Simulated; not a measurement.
# CH2BN (SMILES [H]B([H])C#N): levels of theory compared

Aim: a comparison of 6 runs (PBE0/STO-3G, UB3LYP/STO-3G, r2SCAN/STO-3G, BCCD(T)/STO-3G, CCSDTQ/STO-3G, CCSD/STO-3G) of CH2BN. 

The calculation is run with an electronic-structure code.

78 further runs of the same task are left out: 10 that didn't finish, 68 set aside as unsound or not needed.

### Step 1. The system as given

CH2BN has 5 atoms, charge 0, and is taken as a singlet. SMILES: `[H]B([H])C#N`. The N5–C4 distance was set to 2.299 Å, away from the relaxed value. At this shape a bond of the SMILES string is far longer than usual.

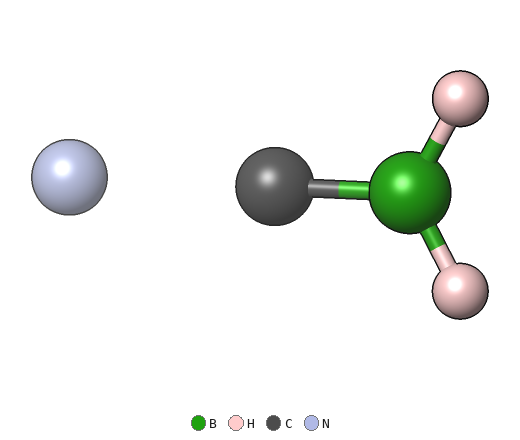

Viewed from a chosen angle; boron green, hydrogen pink, carbon dark grey, nitrogen light blue.

### Step 2. A single-point energy at PBE0/STO-3G (run 1)

Input file in.yaml:

```yaml
crystal:
  periodic: [false, false, false]
  atoms:
    - {symbol: B, position_ang: [0.876728, 1.523887, 0.024250]}
    - {symbol: H, position_ang: [2.041848, 1.502317, 0.074070]}
    - {symbol: H, position_ang: [0.274718, 2.522327, -0.011220]}
    - {symbol: C, position_ang: [0.122318, 0.214717, 0.003700]}
    - {symbol: N, position_ang: [-1.023660, -1.777940, -0.027800]}
basis:
  gaussian:
    orbitals: STO-3G
accuracy: high
hamiltonian:
  xc: pbe0
```

Run with:

```console
$ dft run in.yaml --threads 1 --pin off --max-ram 2610MiB --events-out events.jsonl --progress --plain --runs-dir runs
```

What it wrote:

```text
Warning: RAYON_NUM_THREADS=1 ignored (pool sized by the plan → 1); use --threads N
Functional definition: PBE0
  name "PBE0"
  parameter a = 0.25
  parameter kappa = 0.804
  parameter beta = 0.06672455060314922
  exchange = (1 - a)*pbe_x(kappa = kappa, mu = beta*pi^2/3) + a*exact_x
  correlation = pbe_c(beta = beta)
278 factors; integrals over basis functions are off by at most 1.4e-8 eV
mean field evaluation 1: about -3170.4842 eV, gradient 4.8e1 eV
mean field evaluation 2: about -3083.3831 eV, gradient 7.1e1 eV
mean field evaluation 4: about -3100.3778 eV, gradient 8.7e1 eV
mean field evaluation 8: about -3177.6889 eV, gradient 1.8e-1 eV
mean field evaluation 16: about -3177.2261 eV, gradient 5.7e0 eV
mean field -3177.61876561 eV, -116.7753357689 hartree, gradient 1.2e-8 eV, S^2 0.000000; 2 other end points of the search recorded, 0 dependent functions left out
reference -3177.61876687 eV, -116.7753358150 hartree; 10, 10 occupied and 7, 7 virtual orbitals, 278 factors
Total energy: -3177.61876687 eV, -116.7753358150 hartree
```

Run time: 0.95 s. Hardware: 1 thread of Arm Neoverse V2, shared host.

### Step 3. The energy at UB3LYP/STO-3G (run 2)

Changes to in.yaml since step 2:

```diff
@@ -7,3 +7,3 @@
     - {symbol: C, position_ang: [0.122318, 0.214717, 0.003700]}
-    - {symbol: N, position_ang: [-1.023660, -1.777940, -0.027800]}
+    - {symbol: "N", position_ang: [-1.023660, -1.777940, -0.027800]}
 basis:
@@ -13,2 +13,4 @@
 hamiltonian:
-  xc: pbe0
+  xc: {name: B3LYP}
+magnetization:
+  spin_polarized: true
```

Run with:

```console
$ dft run in.yaml --threads 1 --pin off --max-ram 2610MiB --events-out events.jsonl --progress --plain --runs-dir runs
```

What it wrote:

```text
Warning: RAYON_NUM_THREADS=1 ignored (pool sized by the plan → 1); use --threads N
Functional definition: B3LYP
  name "B3LYP"
  parameter a0 = 0.2
  parameter ax = 0.72
  parameter ac = 0.81
  exchange = (1 - a0 - ax)*slater_x + ax*b88_x + a0*exact_x
  correlation = (1 - ac)*vwn_rpa_c + ac*lyp_c
278 factors; integrals over basis functions are off by at most 1.4e-8 eV
mean field evaluation 1: about -3175.7611 eV, gradient 3.3e1 eV
mean field evaluation 2: about -3086.7053 eV, gradient 5.0e1 eV
mean field evaluation 4: about -3103.2900 eV, gradient 6.1e1 eV
mean field evaluation 8: about -3182.0795 eV, gradient 2.4e-1 eV
mean field evaluation 16: about -3183.7457 eV, gradient 2.9e-2 eV
mean field evaluation 32: about -3184.9384 eV, gradient 1.4e-2 eV
mean field -3184.93838689 eV, -117.0443268895 hartree, gradient 8.9e-8 eV, S^2 2.520251; 2 other end points of the search recorded, 0 dependent functions left out
reference -3184.93841399 eV, -117.0443278854 hartree; 10, 10 occupied and 7, 7 virtual orbitals, 278 factors
Total energy: -3184.93841399 eV, -117.0443278854 hartree
```

Wall time 7.5 s (1 thread of Arm Neoverse V2, shared host); peak memory 0.12 GiB.

Runs 3 to 5 aren't shown in full; the table further down has their settings and results.

### Step 4. A single-point energy at CCSD/STO-3G (run 6)

Input file in.yaml:

```yaml
crystal:
  periodic: [false, false, false]
  atoms:
    - {symbol: B, position_ang: [0.876728, 1.523887, 0.024250]}
    - {symbol: H, position_ang: [2.041848, 1.502317, 0.074070]}
    - {symbol: H, position_ang: [0.274718, 2.522327, -0.011220]}
    - {symbol: C, position_ang: [0.122318, 0.214717, 0.003700]}
    - {symbol: N, position_ang: [-1.023660, -1.777940, -0.027800]}
basis:
  gaussian: {orbitals: STO-3G}
correlation: {method: ccsd, frozen_orbitals: {B: 1, C: 1, H: 0, "N": 1}}
accuracy: high
scf: {omitted_lower_state_checks: [cluster_reference, increment]}
```

Run with:

```console
$ dft run in.yaml --threads 1 --pin off --max-ram 2610MiB --events-out events.jsonl --progress --plain --runs-dir runs
```

What it wrote:

```text
Warning: RAYON_NUM_THREADS=1 ignored (pool sized by the plan → 1); use --threads N
[... 14 lines left out ...]
3 core orbitals not correlated: weight in the atoms' cores, before any rotation towards them, 1.000 or more for the frozen orbitals, at most 0.000 for the correlated occupied ones
[... 127 lines left out ...]
WARN: these amplitudes may be one of several solutions (largest doubles amplitude 0.81, level shift 3.86 eV)
Total energy: -3168.11043781 eV, -116.4259111671 hartree
Checks for a lower state left out: cluster_reference, increment
```

Run time: 0.28 s. Hardware: 1 thread of Arm Neoverse V2, shared host.

### Step 5. The series

```
run           level  frozen core orbitals  energy (Eh)  wall time
  1     PBE0/STO-3G                     –  -116.775336     0.95 s
  2   UB3LYP/STO-3G                     –  -117.044328      7.5 s
  3   r2SCAN/STO-3G                     –  -116.872000      2.6 s
  4  BCCD(T)/STO-3G                     3  -116.434951      0.3 s
  5   CCSDTQ/STO-3G                     3  -116.441165       49 s
  6     CCSD/STO-3G                     3  -116.425911     0.28 s
```

### Step 6. Summary of results

| quantity | value |
| --- | --- |
| run 6: total energy | -116.42591 Eh |
| run 6: correlation energy (3 core orbitals frozen) | -242.7 mEh |
| run 6: T1 diagnostic | 0.035 |

**Reading.** Totals of different functionals can't be ranked against each other. In run 6 the T1 diagnostic is large, so a single reference may not serve. In runs 4, 5, 6 the log says that unrestricted orbitals would lower the reference, so the values rest on an unstable closed-shell determinant (other closed-shell runs at this shape may share the fault). In runs 1, 2, 3, 4, 5, 6 the basis is minimal, so the values are rough. Spin contamination of the reference: run 2 ⟨S²⟩ = 2.52. Where it is this large, the reference is a mixture of spin states, and values that rest on it are in doubt. All runs together took 60 s, the longest 49 s.
